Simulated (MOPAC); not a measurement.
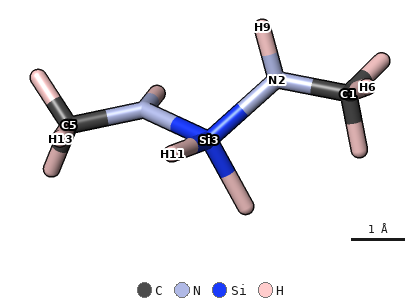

**Figure 1.** The structure as given in the input (stick view, seen at a tilt; atoms are numbered from 1 in the order of the input). Bond lengths as drawn: C–H 1.08 to 1.12 Å, C–N 1.41 to 1.46 Å, H–N 1.00 to 1.04 Å, H–Si 1.47 to 1.50 Å and N–Si 1.71 to 1.72 Å.

## Geometry relaxation, with input and output: C$_{2}$H$_{10}$N$_{2}$Si (part 1 of 4)

- system: C$_{2}$H$_{10}$N$_{2}$Si
- method: PM3, closed shell (MOPAC 23.2.5)

The atoms were displaced at random from an optimised geometry.

### Output
```
MOPAC v23.2.5
PM3 CALCULATION RESULTS

 *  PM3        - The PM3 Hamiltonian to be used
 *
 *
 *
 *                 CHARGE ON SYSTEM = 0
 *
 *
 *
 *  EF         - USE EF ROUTINE FOR MINIMUM SEARCH
 *  THREADS=1  - MULTI-THREADING NOT USED
 *  CYCLES=    - DO A MAXIMUM OF 300 STEPS
 *  GNORM      - EXIT WHEN GRADIENT NORM DROPS BELOW 0.050
 *  AUX        - OUTPUT AUXILIARY INFORMATION
 *  DISP       - PRINT DISPERSION AND HYDROGEN BOND ENERGIES
 *  BONDS      - FINAL BOND-ORDER MATRIX TO BE PRINTED
 *  MULLIK     - THE MULLIKEN ANALYSIS TO BE PERFORMED
BONDS EF CHARGE=0 DISP MULLIK CYCLES=300 GNORM=0.05 PM3 AUX(PRECISION=9) THREADS=1
 C2H10N2Si
 CN[SiH2]NC
   ATOM   CHEMICAL          X               Y               Z
  NUMBER   SYMBOL      (ANGSTROMS)     (ANGSTROMS)     (ANGSTROMS)

     1       C         -0.49610200  *   0.08912100  *  -2.66602000  *
     2       N         -0.70133400  *  -0.07323600  *  -1.27960000  *
     3      Si          0.34206000  *   0.45472300  *  -0.01768700  *
     4       N          0.15812700  *  -0.60929800  *   1.30578100  *
     5       C          0.36957200  *  -0.28328900  *   2.71048100  *
     6       H         -0.98922200  *   0.98495200  *  -3.10387900  *
     7       H         -0.82876300  *  -0.78387400  *  -3.23770800  *
     8       H          0.60098600  *   0.20808700  *  -2.86345400  *
     9       H         -1.69557700  *  -0.24691600  *  -1.01288400  *
    10       H          1.68494600  *   0.47427900  *  -0.69305300  *
    11       H          0.11883300  *   1.77285600  *   0.58509300  *
    12       H          0.21055000  *  -1.59638300  *   1.13718200  *
    13       H          0.21534400  *   0.82542000  *   2.80008000  *
    14       H         -0.40734500  *  -0.77778100  *   3.32764900  *
    15       H          1.35553400  *  -0.52503900  *   3.08526800  *

          CARTESIAN COORDINATES

    NO.       ATOM           X           Y           Z

     1         C         -0.4961      0.0891     -2.6660
     2         N         -0.7013     -0.0732     -1.2796
     3        Si          0.3421      0.4547     -0.0177
     4         N          0.1581     -0.6093      1.3058
     5         C          0.3696     -0.2833      2.7105
     6         H         -0.9892      0.9850     -3.1039
     7         H         -0.8288     -0.7839     -3.2377
     8         H          0.6010      0.2081     -2.8635
     9         H         -1.6956     -0.2469     -1.0129
    10         H          1.6849      0.4743     -0.6931
    11         H          0.1188      1.7729      0.5851
    12         H          0.2106     -1.5964      1.1372
    13         H          0.2153      0.8254      2.8001
    14         H         -0.4073     -0.7778      3.3276
    15         H          1.3555     -0.5250      3.0853

           Empirical Formula: C2 H10 N2 Si  =    15 atoms

      MOLECULAR POINT GROUP   :   C2

      RHF CALCULATION, NO. OF DOUBLY OCCUPIED LEVELS = 16

          Geometry optimization using EF

          DIAGONAL MATRIX USED AS START HESSIAN
```

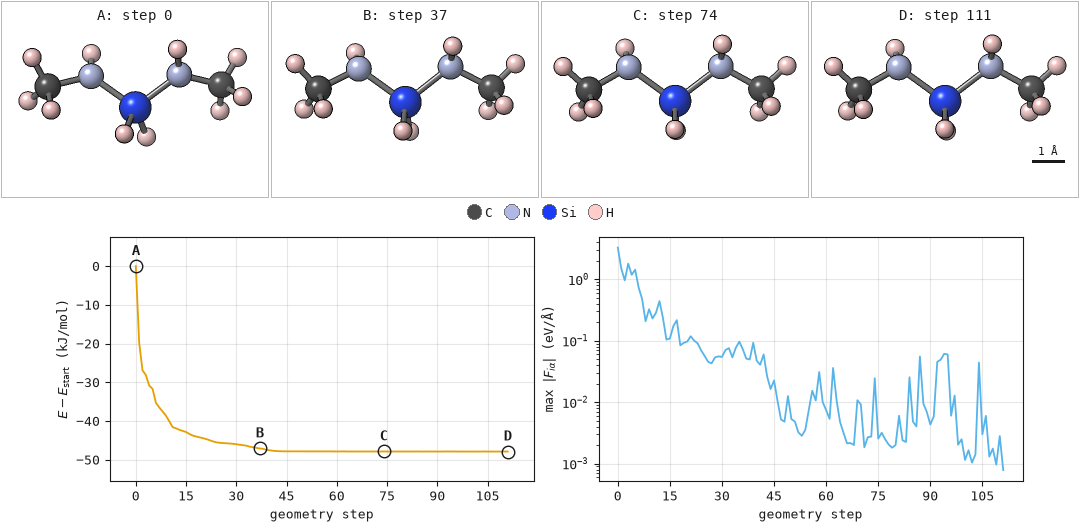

**Figure 2.** Frames of the relaxation (ball-and-stick view, seen at a tilt) above the curves, on which the letters mark them (steps are counted from 0).

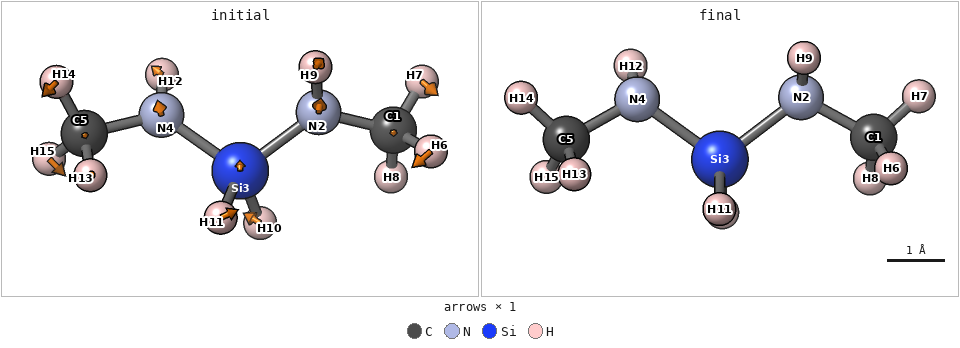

**Figure 3.** Before (left) and after (right) the relaxation, at one scale (ball-and-stick view, seen at a tilt). The orange arrows give the displacements, at true length. The largest moves after the best rigid fit, 0.48 Å, are those of H6 and H7. Largest moves by element: H 0.48 Å, N 0.37 Å, Si 0.21 Å, C 0.13 Å. Among the contacts that change: Si3–N4 1.708 → 1.797 Å, N2–Si3 1.720 → 1.798 Å, C1–N2 1.411 → 1.461 Å, N2–H9 1.044 → 0.998 Å. Among the angles that change: C1–N2–Si3 126.7° → 113.9°, Si3–N4–C5 126.3° → 114.3°, N2–Si3–H10 102.5° → 108.1°. After 111 geometry steps the energy has fallen by 47.9 kJ/mol. Largest force component: 3.3 eV/Å at the start, 0.00078 eV/Å at the end. (Atoms are counted from 1 in the order of the input.)

```
 CYCLE:     1 TIME:   0.000 TIME LEFT:  2.00D  GRAD.:   144.619 HEAT: -22.36750
 CYCLE:     2 TIME:   0.008 TIME LEFT:  2.00D  GRAD.:    78.274 HEAT: -27.09269
 CYCLE:     3 TIME:   0.000 TIME LEFT:  2.00D  GRAD.:    44.485 HEAT: -28.79906
 CYCLE:     4 TIME:   0.008 TIME LEFT:  2.00D  GRAD.:    65.006 HEAT: -29.08677
 CYCLE:     5 TIME:   0.000 TIME LEFT:  2.00D  GRAD.:    58.937 HEAT: -29.73541
 CYCLE:     6 TIME:   0.000 TIME LEFT:  2.00D  GRAD.:    61.509 HEAT: -29.94122
 CYCLE:     7 TIME:   0.008 TIME LEFT:  2.00D  GRAD.:    32.866 HEAT: -30.79907
 CYCLE:     8 TIME:   0.000 TIME LEFT:  2.00D  GRAD.:    19.076 HEAT: -31.08775
 CYCLE:     9 TIME:   0.000 TIME LEFT:  2.00D  GRAD.:    12.643 HEAT: -31.33674
 CYCLE:    10 TIME:   0.000 TIME LEFT:  2.00D  GRAD.:    15.468 HEAT: -31.59486
[... 92 lines of further cycles ...]
 CYCLE:   103 TIME:   0.000 TIME LEFT:  2.00D  GRAD.:     0.060 HEAT: -33.80694
 CYCLE:   104 TIME:   0.008 TIME LEFT:  2.00D  GRAD.:     0.075 HEAT: -33.80695
 CYCLE:   105 TIME:   0.000 TIME LEFT:  2.00D  GRAD.:     1.791 HEAT: -33.80289
 CYCLE:   106 TIME:   0.000 TIME LEFT:  2.00D  GRAD.:     0.131 HEAT: -33.80705
 CYCLE:   107 TIME:   0.008 TIME LEFT:  2.00D  GRAD.:     0.285 HEAT: -33.80695
 CYCLE:   108 TIME:   0.000 TIME LEFT:  2.00D  GRAD.:     0.076 HEAT: -33.80701
 CYCLE:   109 TIME:   0.000 TIME LEFT:  2.00D  GRAD.:     0.092 HEAT: -33.80702
 CYCLE:   110 TIME:   0.000 TIME LEFT:  2.00D  GRAD.:     0.061 HEAT: -33.80703
 CYCLE:   111 TIME:   0.008 TIME LEFT:  2.00D  GRAD.:     0.125 HEAT: -33.80702
 CYCLE:   112 TIME:   0.000 TIME LEFT:  2.00D  GRAD.:     0.044 HEAT: -33.80703

     GRADIENT =  0.04441 IS LESS THAN CUTOFF =  0.05000

 -------------------------------------------------------------------------------
 BONDS EF CHARGE=0 DISP MULLIK CYCLES=300 GNORM=0.05 PM3 AUX(PRECISION=9) THREADS=1
 C2H10N2Si
 CN[SiH2]NC

     GEOMETRY OPTIMISED USING EIGENVECTOR FOLLOWING (EF).
     SCF FIELD WAS ACHIEVED

                              PM3 CALCULATION

          FINAL HEAT OF FORMATION =        -33.80703 KCAL/MOL =    -141.44863 KJ/MOL

          TOTAL ENERGY            =     -18208.37549 KCAL/MOL = ELECTRONIC ENERGY + CORE-CORE REPULSION
          ENERGY OF ATOMS         =      18174.56845 KCAL/MOL
                              SUM =        -33.80703 KCAL/MOL
          DISPERSION ENERGY       =          0.00000 KCAL/MOL
                              SUM =        -33.80703 KCAL/MOL = FINAL HEAT OF FORMATION

          TOTAL ENERGY            =       -789.58989 EV
          ELECTRONIC ENERGY       =      -3072.72877 EV
          CORE-CORE REPULSION     =       2283.13888 EV
          COSMO AREA              =        140.87 SQUARE ANGSTROMS
          COSMO VOLUME            =        130.93 CUBIC ANGSTROMS

          GRADIENT NORM           =          0.04441          =       0.01147 PER ATOM
          IONIZATION POTENTIAL    =          8.743244 EV
          HOMO LUMO ENERGIES (EV) =         -8.743  0.625
          NO. OF FILLED LEVELS    =         16
          MOLECULAR WEIGHT        =         90.1999         POINT GROUP:  C2

          MOLECULAR DIMENSIONS (Angstroms)

            Atom       Atom       Distance
            H    14    H     7     7.06116
            H     9    H    10     3.36248
            H    11    H    12     3.25537

          SCF CALCULATIONS        =        123

          WALL-CLOCK TIME         =      0.266 SECONDS
          COMPUTATION TIME        =      0.259 SECONDS

   ATOM   CHEMICAL          X               Y               Z
  NUMBER   SYMBOL      (ANGSTROMS)     (ANGSTROMS)     (ANGSTROMS)

     1       C         -0.44021697  *   0.28006283  *  -2.66063666  *
     2       N         -0.68464403  *  -0.36334745  *  -1.37155906  *
     3      Si          0.29359223  *   0.31134224  *  -0.02274359  *
     4       N         -0.08063388  *  -0.67839000  *   1.42953499  *
     5       C          0.45767290  *  -0.14126138  *   2.67738587  *
     6       H         -0.81066922  *   1.31571018  *  -2.72452979  *
     7       H         -0.92467777  *  -0.29994948  *  -3.45861116  *
     8       H          0.64110590  *   0.29438682  *  -2.85677246  *
     9       H         -1.66444215  *  -0.42517966  *  -1.19256650  *
    10       H          1.74467821  *   0.26865498  *  -0.42971942  *
    11       H         -0.02013841  *   1.75293087  *   0.28901475  *
    12       H          0.13444632  *  -1.64925387  *   1.34615359  *
    13       H          0.17488215  *   0.91704937  *   2.76642393  *
    14       H          0.02258698  *  -0.68425823  *   3.52816091  *
    15       H          1.55416153  *  -0.20799488  *   2.76056907  *

                             CARTESIAN COORDINATES

   1    C       -0.440216970     0.280062829    -2.660636659
   2    N       -0.684644025    -0.363347448    -1.371559059
   3   Si        0.293592226     0.311342242    -0.022743586
   4    N       -0.080633884    -0.678390000     1.429534989
   5    C        0.457672897    -0.141261381     2.677385867
   6    H       -0.810669222     1.315710181    -2.724529789
   7    H       -0.924677768    -0.299949477    -3.458611162
   8    H        0.641105904     0.294386821    -2.856772460
   9    H       -1.664442145    -0.425179664    -1.192566499
  10    H        1.744678214     0.268654979    -0.429719422
  11    H       -0.020138413     1.752930871     0.289014755
  12    H        0.134446321    -1.649253867     1.346153586
  13    H        0.174882147     0.917049371     2.766423926
  14    H        0.022586980    -0.684258234     3.528160912
  15    H        1.554161533    -0.207994880     2.760569069

           Empirical Formula: C2 H10 N2 Si  =    15 atoms

      MOLECULAR POINT GROUP   :   C2

                  EIGENVALUES
 -32.75063 -32.55476 -22.92311 -21.87079 -16.54565 -16.30908 -15.18291 -14.68312
 -14.15155 -13.61015 -13.14288 -11.96015 -11.69889 -11.14134  -8.81438  -8.74324
   0.62511   1.18493   1.63521   2.18737   3.90835   4.01873   4.19173   4.26792
   4.48030   4.49649   4.90175   4.96850   5.88715   5.93687

              NET ATOMIC CHARGES AND DIPOLE CONTRIBUTIONS

  ATOM NO.   TYPE          CHARGE      No. of ELECS.   s-Pop       p-Pop
    1          C          -0.072097        4.0721     1.14418     2.92792
    2          N          -0.204794        5.2048     1.46934     3.73546
    3         Si           0.536470        3.4635     1.00885     2.45468
    4          N          -0.204655        5.2047     1.46772     3.73693
    5          C          -0.072174        4.0722     1.14438     2.92780
    6          H           0.012506        0.9875     0.98749
    7          H           0.035215        0.9648     0.96478
    8          H           0.043138        0.9569     0.95686
    9          H           0.061930        0.9381     0.93807
   10          H          -0.144143        1.1441     1.14414
   11          H          -0.144569        1.1446     1.14457
   12          H           0.061706        0.9383     0.93829
   13          H           0.043752        0.9562     0.95625
   14          H           0.035265        0.9647     0.96474
   15          H           0.012452        0.9875     0.98755
 DIPOLE           X         Y         Z       TOTAL
 POINT-CHG.    -0.085    -0.086     0.023     0.123
 HYBRID         0.518     0.701     0.035     0.873
 SUM            0.433     0.615     0.058     0.755

          ATOMIC ORBITAL ELECTRON POPULATIONS

     Atom    s        px        py        pz
    1  C   1.14418   1.01024   0.97193   0.94575
    2  N   1.46934   1.10745   1.59501   1.03300
    3 Si   1.00885   0.84990   0.83107   0.77371
    4  N   1.46772   1.67322   1.02765   1.03607
    5  C   1.14438   0.97436   1.00506   0.94838
    6  H   0.98749
    7  H   0.96478
    8  H   0.95686
    9  H   0.93807
   10  H   1.14414
   11  H   1.14457
   12  H   0.93829
   13  H   0.95625
   14  H   0.96474
   15  H   0.98755

          BONDING CONTRIBUTION OF EACH M.O.

  1.7489  1.7119  1.7233  1.7356  1.9396  1.9951  2.0330  1.8921  1.8606  1.9666
  1.9651  1.9858  1.8528  2.0092  0.8003  0.6543 -2.1612 -1.9143 -1.9614 -2.0108
 -2.0941 -2.0688 -1.9694 -1.9636 -1.9839 -1.9840 -1.9462 -1.9589 -1.9332 -1.9244

            (VALENCIES)   BOND ORDERS

     1  C     (3.973)     2  N 1.012     8  H 0.981     7  H 0.979     6  H 0.977     3 Si 0.011

     2  N     (3.044)     1  C 1.012     3 Si 0.983     9  H 0.969    11  H 0.028     6  H 0.017     4  N 0.014

     3 Si     (3.894)     4  N 0.985     2  N 0.983    10  H 0.933    11  H 0.933    14  H 0.012     7  H 0.012
                          1  C 0.011     5  C 0.011

     4  N     (3.045)     5  C 1.012     3 Si 0.985    12  H 0.969    10  H 0.028    15  H 0.017     2  N 0.014

     5  C     (3.973)     4  N 1.012    13  H 0.981    14  H 0.979    15  H 0.977     3 Si 0.011

     6  H     (1.000)     1  C 0.977     2  N 0.017

     7  H     (0.999)     1  C 0.979     3 Si 0.012

     8  H     (0.998)     1  C 0.981

     9  H     (0.996)     2  N 0.969

    10  H     (0.979)     3 Si 0.933     4  N 0.028

    11  H     (0.979)     3 Si 0.933     2  N 0.028

    12  H     (0.996)     4  N 0.969

    13  H     (0.998)     5  C 0.981

    14  H     (0.999)     5  C 0.979     3 Si 0.012

    15  H     (1.000)     5  C 0.977     4  N 0.017

           MULLIKEN POPULATION ANALYSIS

        MULLIKEN POPULATIONS AND CHARGES

      NO.  ATOM   POPULATION      CHARGE
        1    C     4.265097     -0.265097
        2    N     5.312435     -0.312435
        3   Si     3.251950      0.748050
        4    N     5.312910     -0.312910
        5    C     4.265110     -0.265110
        6    H     0.925888      0.074112
        7    H     0.900815      0.099185
        8    H     0.893455      0.106545
        9    H     0.890758      0.109242
       10    H     1.185194     -0.185194
       11    H     1.186222     -0.186222
       12    H     0.890894      0.109106
       13    H     0.892517      0.107483
       14    H     0.900736      0.099264
       15    H     0.926020      0.073980

          Chemical-Potential Equalization

          Energy                    =                  NaN   kcal/mol
          Pot(1)                    =                  NaN   eV
          Dipole correction(1)      =                  NaN   au

 *                    *
 * JOB ENDED NORMALLY *
 *                    *

 TOTAL JOB TIME:             0.27 SECONDS

 == MOPAC DONE ==
```

### Trajectory as extended XYZ (Å, eV, eV/Å), 54 of the 112 frames kept, from step=0 to step=111
```
15
Properties=species:S:1:pos:R:3:forces:R:3 step=0 energy=-0.96995
C    -0.4961    0.0891   -2.6660    1.0633   0.8267  -1.8181
N    -0.7013   -0.0732   -1.2796   -3.2864  -1.3821   1.2848
Si    0.3421    0.4547   -0.0177    1.6652   1.6606  -0.5231
N     0.1581   -0.6093    1.3058   -0.4361  -2.2499   1.3746
C     0.3696   -0.2833    2.7105   -0.9564   1.1610  -0.3686
H    -0.9892    0.9850   -3.1039    0.0515  -0.2502   0.1467
H    -0.8288   -0.7839   -3.2377   -0.1415  -0.1404  -0.0062
H     0.6010    0.2081   -2.8635   -0.5626  -0.0621   0.0862
H    -1.6956   -0.2469   -1.0129    1.3572   0.3527  -0.6543
H     1.6849    0.4743   -0.6931    0.3300   0.0591   0.1231
H     0.1188    1.7729    0.5851   -0.1477   0.7433  -0.0174
H     0.2105   -1.5964    1.1372    0.1250   0.0945   0.1560
H     0.2153    0.8254    2.8001    0.1664  -0.6785   0.1526
H    -0.4073   -0.7778    3.3276    0.3348   0.0716  -0.1077
H     1.3555   -0.5250    3.0853    0.4374  -0.2063   0.1715
15
Properties=species:S:1:pos:R:3:forces:R:3 step=2 energy=-1.24885
C    -0.4840    0.1029   -2.6846   -0.2665  -0.1725  -0.1887
N    -0.7494   -0.1081   -1.2751    0.9633  -0.1650   0.4682
Si    0.3748    0.4859   -0.0199   -0.1987  -0.3138  -0.2736
N     0.1490   -0.6470    1.3218   -0.3668   0.0235   0.0054
C     0.3599   -0.2658    2.7124    0.0901  -0.3167  -0.3325
H    -0.9913    0.9847   -3.1025   -0.0031   0.0285  -0.0155
H    -0.8327   -0.7872   -3.2410    0.0491   0.1994   0.0124
H     0.5928    0.2080   -2.8627    0.0731   0.0372   0.0532
H    -1.6850   -0.2387   -1.0301   -0.9239   0.0984  -0.0726
H     1.6953    0.4765   -0.6911    0.4522   0.0762   0.0084
H     0.1158    1.7994    0.5851   -0.0903   0.6092  -0.0345
H     0.2167   -1.6156    1.1416    0.2439  -0.3886   0.1330
H     0.2197    0.8116    2.8053    0.0085   0.2433   0.0935
H    -0.3972   -0.7754    3.3238    0.0762   0.0127   0.1298
H     1.3626   -0.5302    3.0886   -0.1072   0.0285   0.0134
15
Properties=species:S:1:pos:R:3:forces:R:3 step=4 energy=-1.28945
C    -0.4912    0.1025   -2.6648    0.2920   0.1206  -0.6778
N    -0.7289   -0.1260   -1.2588   -1.1862  -0.4152   0.2277
Si    0.3781    0.4894   -0.0258    0.0804   0.0930   0.2592
N     0.1274   -0.6681    1.2970   -0.2202   0.9815   1.0240
C     0.3619   -0.2630    2.6992   -0.4048  -0.3025  -0.4225
H    -0.9928    0.9901   -3.0990    0.0490  -0.1162   0.2015
H    -0.8327   -0.7729   -3.2452    0.0009   0.0951   0.0718
H     0.5938    0.2141   -2.8537   -0.2083   0.0039   0.0775
H    -1.7192   -0.2218   -1.0516    0.7133   0.2445  -0.1336
H     1.7214    0.4872   -0.6861    0.2475   0.0650   0.0793
H     0.1111    1.8585    0.5693    0.0057  -0.0409  -0.1790
H     0.2299   -1.6297    1.1753    0.3151  -0.8211  -0.1874
H     0.2218    0.8223    2.8194    0.0363  -0.0719  -0.0919
H    -0.3893   -0.7695    3.3426    0.2627   0.1618  -0.1631
H     1.3576   -0.5260    3.0866    0.0166   0.0024  -0.0857
15
Properties=species:S:1:pos:R:3:forces:R:3 step=6 energy=-1.33557
C    -0.4849    0.1086   -2.6818   -0.1529  -0.2735   0.5448
N    -0.7463   -0.1439   -1.2606    0.7359   0.0111  -0.1899
Si    0.3812    0.4900   -0.0140   -0.2606  -0.1677  -0.3744
N     0.1220   -0.6612    1.3135   -0.2165  -0.1597   0.2119
C     0.3617   -0.2665    2.6978   -0.0478   0.0419  -0.3038
H    -0.9926    0.9897   -3.0819   -0.0970   0.2336  -0.0492
H    -0.8330   -0.7663   -3.2461   -0.0121  -0.0236  -0.1149
H     0.5895    0.2169   -2.8487    0.1907   0.0515  -0.0115
H    -1.7082   -0.2049   -1.0641   -0.4983   0.1690   0.1035
H     1.7335    0.4928   -0.6807    0.0883   0.0251   0.1405
H     0.1116    1.8674    0.5436   -0.0122  -0.0007  -0.1150
H     0.2418   -1.6427    1.1711    0.1931   0.1592  -0.0251
H     0.2258    0.8163    2.8093    0.0188   0.0886  -0.0340
H    -0.3784   -0.7626    3.3315   -0.0981  -0.1096   0.1854
H     1.3592   -0.5257    3.0692    0.1687  -0.0452   0.0316
```

Hardware used: one thread of Arm Neoverse V1. The host was shared with other jobs.
